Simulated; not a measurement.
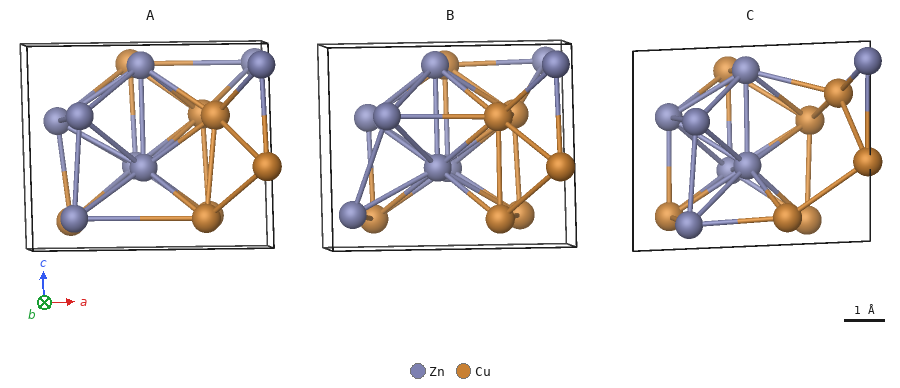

3 geometries from one relaxation of an amorphous cell of composition ZnCu (coarse preliminary run), in shuffled order. A ball-and-stick model of the cell of the calculation, seen along the b axis.

Case: atoms packed at random at 1.00 times the crystal's volume.

The calculation used an electronic-structure code, DFT PBE, scalar-relativistic, plane waves, PAW. Settings: plane-wave cutoff 420 eV; k-point mesh 2 × 2 × 3; occupations gaussian; smearing width 0.1 eV; mesh shifted by (0.5, 0.5, 0); no spin polarisation; cell and atoms relaxed; force threshold 0.04 eV/Å; at most 70 steps.

Q: Put them in the order of the run, from the start to the converged end.

A: C, A, B. They are steps 0, 9, 20, at +1.900 eV per cell of the calculation, +0.350 eV per cell of the calculation relative to the last. The energy falls by 1.900 eV per cell of the calculation in 17 accepted moves (20 points after the start). The largest force component goes from 1.5 to 0.004 eV/Å. The pressure goes from 12.03 to 0.03 GPa. The line search rejected the trial step at point 7 of the run. The SCF was repeated twice at an unchanged geometry on a basis and grid sized afresh for the cell, which shifted the energy by 15.3 meV per cell of the calculation at most. A Cu atom moves most relative to the cell: 1.32 Å along [−3 −2 −2]. Largest moves by element: Cu 1.32 Å, Zn 1.04 Å. Cell: a 6.039 → 6.189 Å (+2.5 %), b 5.952 → 6.176 Å (+3.8 %), c 5.085 → 5.165 Å (+1.6 %), α 91.7° → 89.9°, β 87.7° → 90.5°, γ 86.1° → 90.9°. Volume +8.4 %. Near-neighbour distances that change, for instance: Cu–Zn 4.357 → 2.593 Å, Cu–Zn 2.536 → 4.228 Å, Cu–Zn 2.467 → 3.938 Å, Cu–Cu 4.051 → 2.610 Å. New bonds form: Cu–Cu (3.34 → 2.54 Å), Cu–Cu (3.58 → 2.60 Å), Cu–Cu (4.05 → 2.61 Å), Cu–Zn (3.06 → 2.51 Å). Bonds break: Cu–Zn (2.47 → 3.94 Å), Cu–Zn (2.48 → 3.63 Å), Cu–Zn (2.50 → 3.37 Å), Cu–Zn (2.52 → 3.78 Å). Among the angles between lasting bonds that change: Zn–Cu–Cu 176.0° → 121.0°, Zn–Cu–Cu 126.6° → 178.9°, Cu–Cu–Cu 119.2° → 89.7°. The run took 6.2 min on 2 threads of Arm Neoverse V1 (shared host), peak memory 0.63 GiB.

Limits of the set-up: the k-point mesh is coarse for a cell with partly filled bands; the periodic images lie only 5.1 Å apart, so the values are limited by the cell's size.
